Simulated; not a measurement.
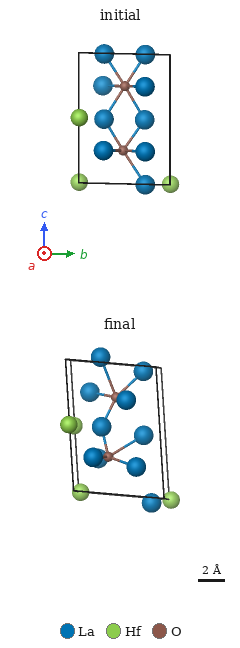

The structure of solid La$_{4}$HfO (a generated structure, set up in P1) (coarse preliminary run) before (top) and after (bottom) a relaxation, at one scale.

Style: ball-and-stick. Shown: the cell of the calculation, along the a axis.

All numbers below come from an electronic-structure code, DFT PBE, scalar-relativistic, plane waves, PAW. (plane-wave cutoff 420 eV; k-point mesh 4 × 4 × 2; occupations gaussian; smearing width 0.2 eV; no spin polarisation; cell and atoms relaxed; force threshold 0.025 eV/Å; at most 60 steps)

Q: What changed between the two?

A: The run was cut off at its time limit before the relaxation converged, so the last structure is only a point on the way. An O atom moves most relative to the cell: 1.00 Å along [3 −3 1]. Largest moves by element: O 1.00 Å, La 0.89 Å, Hf 0.18 Å. The drawn cell changes as follows: a 5.000 → 5.056 Å (+1.1 %), b 7.062 → 7.058 Å (−0.1 %), c 10.065 → 10.199 Å (+1.3 %), α 91.3° → 98.5°, β 89.9° → 87.7°, γ 90.8° → 100.0°; the volume changes by −0.2 %. Among the contacts that change: La–O 3.164 → 4.983 Å, La–La 4.713 → 3.200 Å, La–O 3.004 → 4.382 Å, La–La 4.678 → 3.357 Å. Near contacts open: La–O (3.00 → 4.38 Å), La–O (3.07 → 4.17 Å), La–O (3.16 → 4.98 Å). Among the angles between lasting bonds that change: La–O–La 173.1° → 118.7°, La–O–La 119.4° → 167.2°, O–La–O 118.3° → 157.6°. The space group stays P1 (No. 1). Over 7 geometry steps the energy falls by 261 meV per atom. Largest force component: 0.34 eV/Å at the start, 0.3 eV/Å at the end. Pressure: −0.91 GPa at the start and 0.47 GPa at the end. The run took 6.7 min on 1 thread of AMD EPYC 9R45 96-Core Processor (Zen 5), on a shared host, peak memory 0.88 GiB.
